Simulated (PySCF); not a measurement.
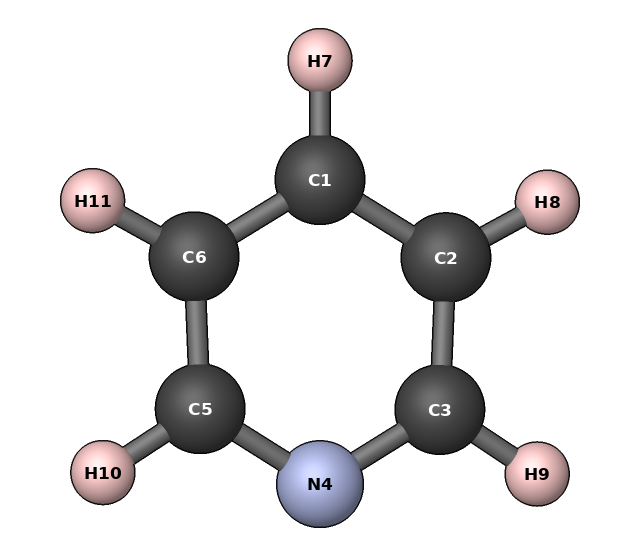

The questions are on isotropic NMR shieldings of the H atoms. The computed structure is the end point of a PBE0-D3(BJ)/def2-SVP optimisation. No frequency run is at hand to confirm it as a minimum. Properties computed with GIAO ωB97X-D/pcSseg-2 NMR shielding, non-relativistic, gas phase (PySCF 2.14.0).

Give the isotropic NMR shieldings of the H atoms atom by atom.

```
atom  σ (ppm)
  H7    23.51
  H8    23.94
  H9    22.43
 H10    22.43
 H11    23.94
```

Cost: the wB97X-D/pcSseg-2 NMR shielding run behind this (11 atoms in its input) took 41 s on one thread of Arm Neoverse V1, with a peak memory of 1.2 GiB. The host was shared with other jobs, which can slow a run.
